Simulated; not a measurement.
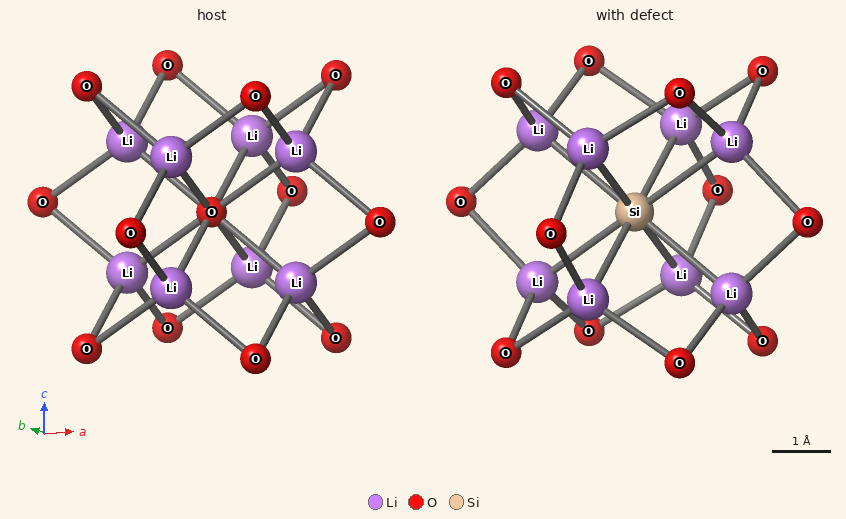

Left: perfect Li$_{2}$O. Right: the same region with one point defect, after relaxing the atoms in a supercell of 96 sites. The picture is a ball-and-stick view of the atoms within 3.3 Å of one point, seen slightly off an axis.

Theory: DFT, PBEsol, PAW, plane waves. Set-up: plane-wave cutoff 420 eV; k-point mesh 1 × 1 × 1; mesh shifted by (0.25, 0.25, 0.25); no spin polarisation. Fermi-Dirac smearing of 0.01 eV. The axes drawn are those of the host's conventional cell.

What kind of defect was made?

An oxygen atom is replaced by silicon.

The charge state of the cell is 0.

How does the lattice respond?

In the host the O atom has 8 Li at 1.98 Å; the Si atom ends with 8 Li at 2.28 to 2.29 Å. Of the host's atoms, a lithium atom moves furthest from its site, by 0.30 Å.

A run of the PBEsol relaxation behind this (96 atoms in its input) needed 59 s (wall time) on 7 threads of Arm Neoverse V2. The machine was shared, so the time is rough. The program was a development build.
